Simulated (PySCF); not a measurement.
# C2H3BN2Se: core binding energies at several levels of theory

Aim: compute the core binding energies of C2H3BN2Se (`N#C[BH2-][N+]#C[SeH]`) at several levels, and see how far they spread and what each costs.

The runs use PySCF 2.14.0, with density-fitted response routines of our own; the level of theory stands in each step. All values are computed, except where a source is named. Atoms count from 0, in the outputs and in this text.

## Step 1: The starting structure

9 atoms, charge 0, multiplicity 1; geometry from: GFN2-xTB. The atoms were then displaced at random by about 0.01 Å, so the start is not that level's minimum.

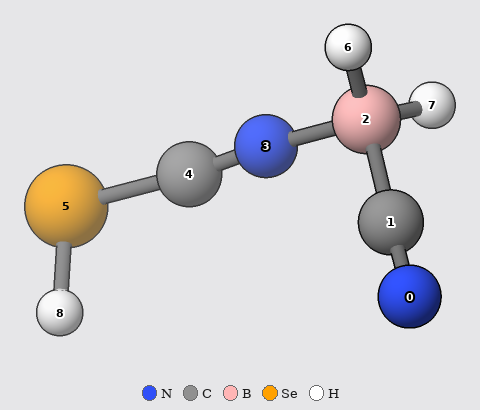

As it starts; nitrogen blue, carbon grey, boron pink, selenium orange, hydrogen white, atoms numbered.

## Step 2: Geometry optimisation at PBE0-D3(BJ)/def2-SVP

What the job is given:

```
{"job": {"xc": "PBE0", "basis": "def2-SVP", "d3": "d3bj", "grid": 1, "shake": 0.01, "kind": "geom"}, "charge": 0, "multiplicity": 1}
N     -1.451380     1.616300    -1.704540
C     -1.182050     0.611040    -1.294650
B     -0.805790    -0.790320    -0.745740
N      0.232050    -0.493810     0.300780
C      0.957240    -0.138920     1.087570
Se     2.162010     0.243380     2.378670
H     -1.710590    -1.312190    -0.217460
H     -0.231410    -1.432430    -1.580690
H      2.087740     1.679810     2.169570
```

The run is started by

```sh
$ OMP_NUM_THREADS=1 python probes_run.py task.json out
```

The driver reads the jobs from task.json and runs them one after another.

Standard output:

```text
step   0  E = -2612.88608360  max force = 0.105305
step   1  E = -2612.89576036  max force = 0.012904
step   2  E = -2612.89602665  max force = 0.002898
step   3  E = -2612.89608340  max force = 0.001295
step   4  E = -2612.89610580  max force = 0.001328
step   5  E = -2612.89611282  max force = 0.000497
step   6  E = -2612.89611407  max force = 0.000229
optimisation converged
```

It took 42 s on 1 thread of Arm Neoverse V1, shared host; peak memory 0.45 GiB.

Relaxation path:

```
step  energy from step 0 (eV)  largest force component (eV/Å)
   0                   0.0000                          5.4150
   1                  -0.2633                          0.6636
   2                  -0.2706                          0.1490
   3                  -0.2721                          0.0666
   4                  -0.2727                          0.0683
   5                  -0.2729                          0.0256
   6                  -0.2729                          0.0118
```

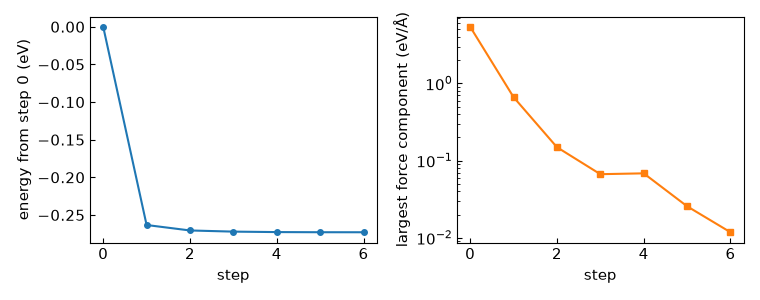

Energy and largest force along the relaxation.

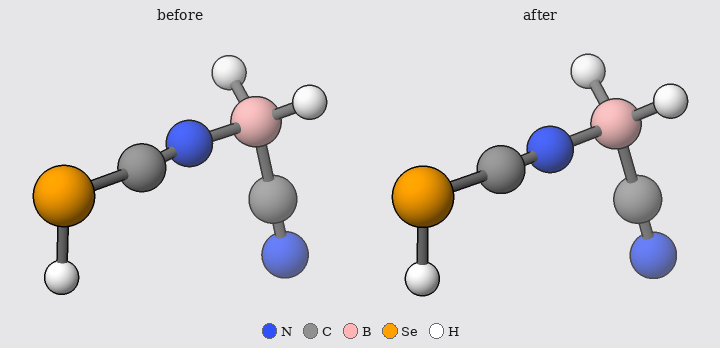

Before and after, at one scale.

Distances of close pairs at the start and the end, largest changes first:

```
  bond  before (Å)  after (Å)  change (Å)
 B2–H6       1.171      1.219      +0.049
 B2–N3       1.503      1.545      +0.042
 N0–C1       1.119      1.160      +0.042
 N3–C4       1.127      1.153      +0.026
 C1–B2       1.551      1.576      +0.024
Se5–H8       1.453      1.475      +0.022
 B2–H7       1.200      1.219      +0.020
C4–Se5       1.807      1.824      +0.017
```

The final coordinates are the input of the step that follows.

```
                         at the end point                value
  point group (found at 0.08 Å tolerance)                   Cs
rotational constants (GHz, main isotopes)  9.319, 0.693, 0.649
                        dipole moment (D)                 9.51
```

## Step 3: Core holes by ΔSCF: SCAN, X2C

What the job is given:

```
{"job": {"kind": "xps"}, "charge": 0, "multiplicity": 1}
N     -1.589531     1.505571    -1.933742
C     -1.263668     0.489670    -1.477844
B     -0.814247    -0.882728    -0.847165
N      0.202664    -0.533189     0.262378
C      0.959332    -0.253662     1.086055
Se     2.165528     0.105677     2.406600
H     -1.730586    -1.466813    -0.294167
H     -0.218482    -1.591449    -1.640562
H      2.064319     1.556458     2.160493
```

With the program's defaults for keys left out, this is: delta-SCF UKS SCAN, pcX-2 on the ionised atom, pcseg-1 elsewhere, spin-free X2C.

Standard output:

```text
ground state, core basis on atom 0 (N), 143 functions
  cycle   1  E = -2635.67837255  |g| = 4.55e-01
  cycle   2  E = -2635.38744273  |g| = 1.16e+00
  cycle   3  E = -2635.73906086  |g| = 1.40e-01
  cycle   4  E = -2635.74359228  |g| = 5.20e-02
  cycle   5  E = -2635.74421495  |g| = 1.46e-02
  cycle   6  E = -2635.74425276  |g| = 9.89e-03
  cycle   7  E = -2635.74427511  |g| = 4.60e-03
  cycle   8  E = -2635.74427786  |g| = 1.50e-03
  cycle   9  E = -2635.74427967  |g| = 1.60e-04
  E(ground) = -2635.76081650 Eh
hole in N 1s of atom 0
  cycle   1  E = -2620.19512273  |g| = 1.84e+00
  cycle   2  E = -2617.16462948  |g| = 2.58e+00
  cycle   3  E = -2617.22347238  |g| = 1.83e+00
  cycle   4  E = -2620.77367389  |g| = 5.05e-01
  cycle   5  E = -2620.64285716  |g| = 7.26e-01
  cycle   6  E = -2620.89216733  |g| = 1.33e-01
  cycle   7  E = -2620.89705964  |g| = 9.21e-02
  cycle   8  E = -2620.90093195  |g| = 1.25e-02
  cycle   9  E = -2620.90110498  |g| = 7.02e-03
  cycle  10  E = -2620.90118457  |g| = 4.81e-03
  cycle  11  E = -2620.90120868  |g| = 1.78e-03
  cycle  12  E = -2620.90121266  |g| = 7.39e-04
  cycle  13  E = -2620.90121307  |g| = 5.47e-04
  cycle  14  E = -2620.90121116  |g| = 1.22e-04
  E(ion) = -2620.91850489 Eh   <S^2> = 0.8106   hole on atom = 1.000   binding energy = 403.880 eV
ground state, core basis on atom 1 (C), 143 functions
  cycle   1  E = -2635.73378614  |g| = 5.95e-02
  cycle   2  E = -2635.73306046  |g| = 6.09e-02
  cycle   3  E = -2635.73301034  |g| = 6.21e-02
  cycle   4  E = -2635.73386822  |g| = 1.04e-02
  cycle   5  E = -2635.73389569  |g| = 2.73e-03
  cycle   6  E = -2635.73389723  |g| = 3.54e-04
  E(ground) = -2635.75376579 Eh
hole in C 1s of atom 1
  cycle   1  E = -2624.50411953  |g| = 1.50e+00
  cycle   2  E = -2621.82227668  |g| = 2.25e+00
  cycle   3  E = -2622.30684028  |g| = 1.74e+00
  cycle   4  E = -2624.95467821  |g| = 4.74e-01
  cycle   5  E = -2624.94179270  |g| = 5.02e-01
  cycle   6  E = -2625.04898141  |g| = 6.20e-02
  cycle   7  E = -2625.05118131  |g| = 2.26e-02
  cycle   8  E = -2625.05136821  |g| = 2.43e-02
  cycle   9  E = -2625.05164917  |g| = 7.55e-03
  cycle  10  E = -2625.05172851  |g| = 3.91e-03
  cycle  11  E = -2625.05177128  |g| = 3.47e-03
  cycle  12  E = -2625.05179441  |g| = 1.94e-03
  cycle  13  E = -2625.05180282  |g| = 5.86e-04
  cycle  14  E = -2625.05180202  |g| = 3.61e-04
  E(ion) = -2625.07027636 Eh   <S^2> = 0.8247   hole on atom = 1.000   binding energy = 290.713 eV
ground state, core basis on atom 2 (B), 143 functions
  cycle   1  E = -2635.72214185  |g| = 5.68e-02
  cycle   2  E = -2635.72009814  |g| = 9.95e-02
  cycle   3  E = -2635.72206459  |g| = 4.23e-02
  cycle   4  E = -2635.72244038  |g| = 1.18e-02
  cycle   5  E = -2635.72246274  |g| = 6.61e-03
  cycle   6  E = -2635.72247192  |g| = 5.58e-04
  cycle   7  E = -2635.72247262  |g| = 2.05e-04
  E(ground) = -2635.74200427 Eh
hole in B 1s of atom 2
  cycle   1  E = -2628.12511449  |g| = 1.18e+00
  cycle   2  E = -2626.18388484  |g| = 2.08e+00
  cycle   3  E = -2628.03193023  |g| = 1.01e+00
  cycle   4  E = -2628.45561095  |g| = 4.31e-01
  cycle   5  E = -2628.53046998  |g| = 1.09e-01
  cycle   6  E = -2628.53501159  |g| = 7.40e-02
  cycle   7  E = -2628.53799715  |g| = 2.19e-02
  cycle   8  E = -2628.53809822  |g| = 1.66e-02
  cycle   9  E = -2628.53823392  |g| = 3.30e-03
  cycle  10  E = -2628.53824454  |g| = 1.43e-03
  cycle  11  E = -2628.53824840  |g| = 8.93e-04
  cycle  12  E = -2628.53825057  |g| = 4.81e-04
  E(ion) = -2628.55945378 Eh   <S^2> = 0.7680   hole on atom = 1.000   binding energy = 195.447 eV
ground state, core basis on atom 3 (N), 143 functions
  cycle   1  E = -2635.74576614  |g| = 7.30e-02
  cycle   2  E = -2635.74557420  |g| = 3.21e-02
  cycle   3  E = -2635.74455359  |g| = 7.41e-02
  cycle   4  E = -2635.74580674  |g| = 9.02e-03
  cycle   5  E = -2635.74582862  |g| = 1.69e-03
  cycle   6  E = -2635.74582769  |g| = 7.00e-04
  cycle   7  E = -2635.74582869  |g| = 2.01e-04
  E(ground) = -2635.76195074 Eh
hole in N 1s of atom 3
  cycle   1  E = -2620.04926778  |g| = 1.87e+00
  cycle   2  E = -2615.05030940  |g| = 3.16e+00
  cycle   3  E = -2619.30039571  |g| = 1.58e+00
  cycle   4  E = -2620.60887540  |g| = 5.97e-01
  cycle   5  E = -2618.50480176  |g| = 1.48e+00
  cycle   6  E = -2620.71996855  |g| = 3.08e-01
  cycle   7  E = -2620.75564620  |g| = 1.28e-01
  cycle   8  E = -2620.77147827  |g| = 4.19e-02
  cycle   9  E = -2620.77236635  |g| = 2.57e-02
  cycle  10  E = -2620.77271495  |g| = 7.63e-03
  cycle  11  E = -2620.77279312  |g| = 4.60e-03
  cycle  12  E = -2620.77284268  |g| = 2.39e-03
  cycle  13  E = -2620.77286334  |g| = 8.89e-04
  cycle  14  E = -2620.77286305  |g| = 3.51e-04
  E(ion) = -2620.78940818 Eh   <S^2> = 0.8087   hole on atom = 1.000   binding energy = 407.424 eV
ground state, core basis on atom 4 (C), 143 functions
  cycle   1  E = -2635.73773027  |g| = 5.75e-02
  cycle   2  E = -2635.73771878  |g| = 1.60e-02
  cycle   3  E = -2635.73738499  |g| = 4.12e-02
  cycle   4  E = -2635.73777116  |g| = 4.78e-03
  cycle   5  E = -2635.73777782  |g| = 6.30e-04
  cycle   6  E = -2635.73777547  |g| = 4.14e-04
  E(ground) = -2635.75687487 Eh
hole in C 1s of atom 4
  cycle   1  E = -2624.34835500  |g| = 1.51e+00
  cycle   2  E = -2613.41138924  |g| = 3.39e+00
  cycle   3  E = -2620.61503472  |g| = 2.21e+00
  cycle   4  E = -2624.86759208  |g| = 3.38e-01
  cycle   5  E = -2624.39435212  |g| = 1.01e+00
  cycle   6  E = -2624.91208079  |g| = 1.80e-01
  cycle   7  E = -2624.93290705  |g| = 8.43e-02
  cycle   8  E = -2624.93713402  |g| = 2.85e-02
  cycle   9  E = -2624.93745786  |g| = 1.74e-02
  cycle  10  E = -2624.93760716  |g| = 7.57e-03
  cycle  11  E = -2624.93766873  |g| = 3.22e-03
  cycle  12  E = -2624.93769081  |g| = 1.54e-03
  cycle  13  E = -2624.93769728  |g| = 4.81e-04
  E(ion) = -2624.95643587 Eh   <S^2> = 0.8279   hole on atom = 1.000   binding energy = 293.895 eV
```

Run time: 32 s. Hardware: 1 thread of Arm Neoverse V1, shared host; peak memory 0.48 GiB.

The holes in one table. −ε is the ground-state orbital energy:

```
     hole  stands for                       environment  ΔSCF (eV)  −ε (eV)   ⟨S²⟩
N1s on N0          N0                  nitrile nitrogen     403.88    384.9  0.811
C1s on C1          C1                    nitrile carbon     290.71    273.2  0.825
B1s on B2          B2         boron bonded to C, N, 2 H     195.45    179.8  0.768
N1s on N3          N3  donor nitrogen of a Lewis adduct     407.42    388.9  0.809
C1s on C4          C4             nitrilium-type carbon     293.89    277.5  0.828
```

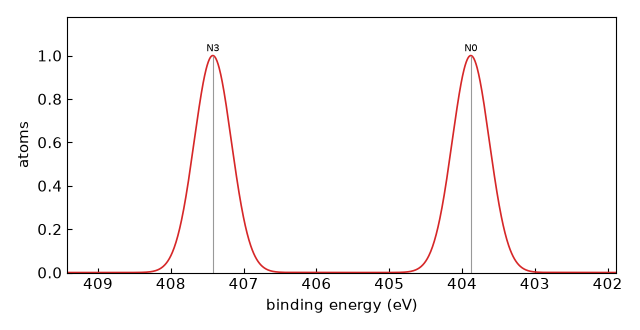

The N1s photoelectron lines, weighted by the number of atoms. Lines are broadened to a width of 0.60 eV (Gaussian).

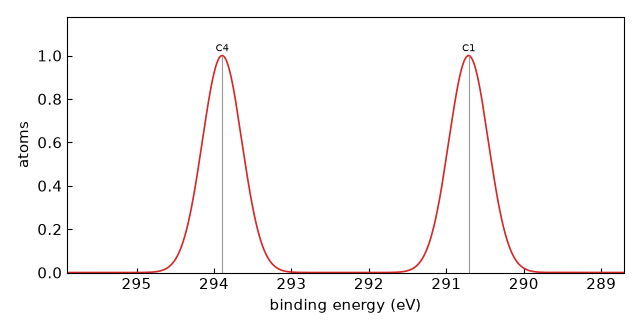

The C1s photoelectron lines, weighted by the number of atoms. Lines are broadened to a width of 0.60 eV (Gaussian).

## Step 4: Core holes by ΔSCF: B3LYP, X2C

Same as in step 3 but for these lines:

```diff
@@ -1,2 +1,2 @@
-{"job": {"kind": "xps"}, "charge": 0, "multiplicity": 1}
+{"job": {"kind": "xps", "xc": "B3LYP"}, "charge": 0, "multiplicity": 1}
 N     -1.589531     1.505571    -1.933742
```

Method: delta-SCF UKS B3LYP, pcX-2 on the ionised atom, pcseg-1 elsewhere, spin-free X2C.

Standard output:

```text
ground state, core basis on atom 0 (N), 143 functions
  cycle   1  E = -2635.71116132  |g| = 4.91e-01
  cycle   2  E = -2635.49477420  |g| = 1.11e+00
  cycle   3  E = -2635.78189483  |g| = 1.05e-01
  cycle   4  E = -2635.78434451  |g| = 5.52e-02
  cycle   5  E = -2635.78474060  |g| = 3.38e-02
  cycle   6  E = -2635.78500489  |g| = 7.36e-03
  cycle   7  E = -2635.78501787  |g| = 1.77e-03
  cycle   8  E = -2635.78501816  |g| = 2.34e-04
  E(ground) = -2635.78823765 Eh
hole in N 1s of atom 0
  cycle   1  E = -2620.24580008  |g| = 1.85e+00
  cycle   2  E = -2617.66961115  |g| = 2.49e+00
  cycle   3  E = -2620.61849584  |g| = 6.87e-01
  cycle   4  E = -2620.77617818  |g| = 6.31e-01
  cycle   5  E = -2620.91380478  |g| = 2.47e-01
  cycle   6  E = -2620.93400043  |g| = 1.23e-01
  cycle   7  E = -2620.93999830  |g| = 1.35e-02
  cycle   8  E = -2620.94011985  |g| = 5.65e-03
  cycle   9  E = -2620.94014785  |g| = 2.14e-03
  cycle  10  E = -2620.94015400  |g| = 1.18e-03
  cycle  11  E = -2620.94015738  |g| = 8.12e-04
  cycle  12  E = -2620.94015886  |g| = 2.40e-04
  E(ion) = -2620.94339082 Eh   <S^2> = 0.7746   hole on atom = 1.000   binding energy = 403.949 eV
ground state, core basis on atom 1 (C), 143 functions
  cycle   1  E = -2635.77658473  |g| = 5.21e-02
  cycle   2  E = -2635.77535139  |g| = 8.23e-02
  cycle   3  E = -2635.77664146  |g| = 2.78e-02
  cycle   4  E = -2635.77679282  |g| = 9.16e-03
  cycle   5  E = -2635.77681055  |g| = 1.88e-03
  cycle   6  E = -2635.77681130  |g| = 9.83e-05
  E(ground) = -2635.78002107 Eh
hole in C 1s of atom 1
  cycle   1  E = -2624.55077498  |g| = 1.51e+00
  cycle   2  E = -2622.13896340  |g| = 2.19e+00
  cycle   3  E = -2624.78321478  |g| = 6.79e-01
  cycle   4  E = -2624.95373684  |g| = 5.69e-01
  cycle   5  E = -2625.07603617  |g| = 1.57e-01
  cycle   6  E = -2625.08519471  |g| = 7.32e-02
  cycle   7  E = -2625.08695339  |g| = 3.59e-02
  cycle   8  E = -2625.08753768  |g| = 6.99e-03
  cycle   9  E = -2625.08759731  |g| = 3.31e-03
  cycle  10  E = -2625.08762241  |g| = 2.73e-03
  cycle  11  E = -2625.08763929  |g| = 9.61e-04
  cycle  12  E = -2625.08764081  |g| = 2.77e-04
  E(ion) = -2625.09085530 Eh   <S^2> = 0.7827   hole on atom = 1.000   binding energy = 290.867 eV
ground state, core basis on atom 2 (B), 143 functions
  cycle   1  E = -2635.76658599  |g| = 3.34e-02
  cycle   2  E = -2635.76657776  |g| = 1.41e-02
  cycle   3  E = -2635.76654769  |g| = 1.87e-02
  cycle   4  E = -2635.76662205  |g| = 4.50e-03
  cycle   5  E = -2635.76662531  |g| = 3.69e-04
  E(ground) = -2635.76970733 Eh
hole in B 1s of atom 2
  cycle   1  E = -2628.15622195  |g| = 1.18e+00
  cycle   2  E = -2627.59407719  |g| = 1.47e+00
  cycle   3  E = -2628.34470312  |g| = 7.23e-01
  cycle   4  E = -2628.52715018  |g| = 3.37e-01
  cycle   5  E = -2628.57481379  |g| = 4.32e-02
  cycle   6  E = -2628.57560033  |g| = 2.04e-02
  cycle   7  E = -2628.57574364  |g| = 1.08e-02
  cycle   8  E = -2628.57579242  |g| = 1.67e-03
  cycle   9  E = -2628.57579802  |g| = 9.39e-04
  cycle  10  E = -2628.57579668  |g| = 4.36e-04
  E(ion) = -2628.57885124 Eh   <S^2> = 0.7578   hole on atom = 1.000   binding energy = 195.673 eV
ground state, core basis on atom 3 (N), 143 functions
  cycle   1  E = -2635.78508133  |g| = 5.77e-02
  cycle   2  E = -2635.78442689  |g| = 6.21e-02
  cycle   3  E = -2635.78482765  |g| = 4.42e-02
  cycle   4  E = -2635.78521459  |g| = 9.80e-03
  cycle   5  E = -2635.78523769  |g| = 2.28e-03
  cycle   6  E = -2635.78523740  |g| = 4.88e-04
  E(ground) = -2635.78829278 Eh
hole in N 1s of atom 3
  cycle   1  E = -2620.09772936  |g| = 1.87e+00
  cycle   2  E = -2616.96940213  |g| = 2.81e+00
  cycle   3  E = -2620.14151122  |g| = 1.04e+00
  cycle   4  E = -2620.62694209  |g| = 6.59e-01
  cycle   5  E = -2620.78039166  |g| = 2.51e-01
  cycle   6  E = -2620.79651510  |g| = 1.78e-01
  cycle   7  E = -2620.81039353  |g| = 2.70e-02
  cycle   8  E = -2620.81081192  |g| = 7.46e-03
  cycle   9  E = -2620.81085882  |g| = 3.22e-03
  cycle  10  E = -2620.81087178  |g| = 1.69e-03
  cycle  11  E = -2620.81087667  |g| = 7.63e-04
  cycle  12  E = -2620.81087830  |g| = 3.06e-04
  E(ion) = -2620.81393216 Eh   <S^2> = 0.7724   hole on atom = 1.000   binding energy = 407.473 eV
ground state, core basis on atom 4 (C), 143 functions
  cycle   1  E = -2635.77898306  |g| = 6.24e-02
  cycle   2  E = -2635.77647771  |g| = 1.18e-01
  cycle   3  E = -2635.77934182  |g| = 2.18e-02
  cycle   4  E = -2635.77940479  |g| = 1.32e-02
  cycle   5  E = -2635.77944683  |g| = 1.53e-03
  cycle   6  E = -2635.77944537  |g| = 3.21e-04
  E(ground) = -2635.78246574 Eh
hole in C 1s of atom 4
  cycle   1  E = -2624.39140056  |g| = 1.52e+00
  cycle   2  E = -2613.70937488  |g| = 3.49e+00
  cycle   3  E = -2621.41493950  |g| = 1.90e+00
  cycle   4  E = -2624.93550756  |g| = 2.30e-01
  cycle   5  E = -2624.83272178  |g| = 5.05e-01
  cycle   6  E = -2624.96351674  |g| = 9.15e-02
  cycle   7  E = -2624.96843616  |g| = 3.50e-02
  cycle   8  E = -2624.96907745  |g| = 1.24e-02
  cycle   9  E = -2624.96912102  |g| = 1.08e-02
  cycle  10  E = -2624.96918672  |g| = 3.19e-03
  cycle  11  E = -2624.96921080  |g| = 1.59e-03
  cycle  12  E = -2624.96921785  |g| = 1.01e-03
  cycle  13  E = -2624.96921816  |g| = 4.66e-04
  E(ion) = -2624.97224596 Eh   <S^2> = 0.7922   hole on atom = 1.000   binding energy = 294.161 eV
```

Run time: 47 s. Hardware: 1 thread of Arm Neoverse V1, shared host; peak memory 0.54 GiB.

Binding energies by hole, beside the orbital energy of the ground state; the difference holds orbital relaxation and, for a density functional, its self-interaction error:

```
     hole  stands for                       environment  ΔSCF (eV)  −ε (eV)   ⟨S²⟩
N1s on N0          N0                  nitrile nitrogen     403.95    388.7  0.775
C1s on C1          C1                    nitrile carbon     290.87    276.6  0.783
B1s on B2          B2         boron bonded to C, N, 2 H     195.67    183.4  0.758
N1s on N3          N3  donor nitrogen of a Lewis adduct     407.47    392.7  0.772
C1s on C4          C4             nitrilium-type carbon     294.16    281.0  0.792
```

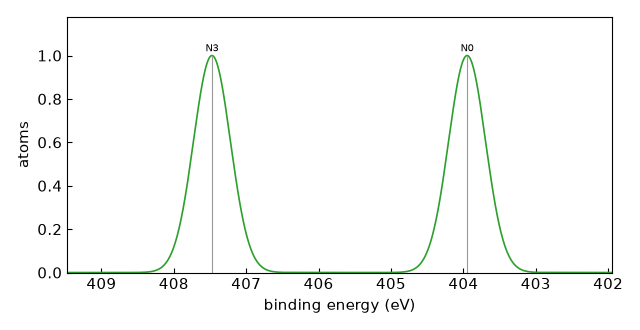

The N1s photoelectron lines, weighted by the number of atoms. Lines are broadened to a width of 0.60 eV (Gaussian).

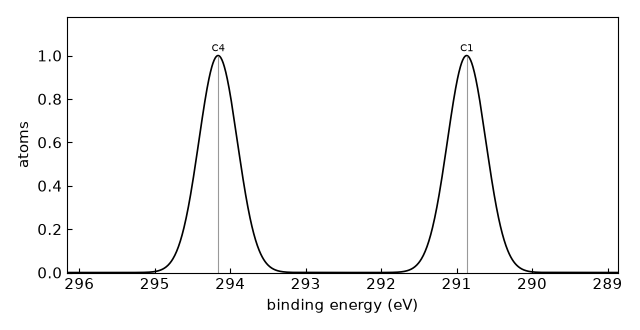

The C1s photoelectron lines, weighted by the number of atoms. Lines are broadened to a width of 0.60 eV (Gaussian).

(Continued in part 2 of 4.)
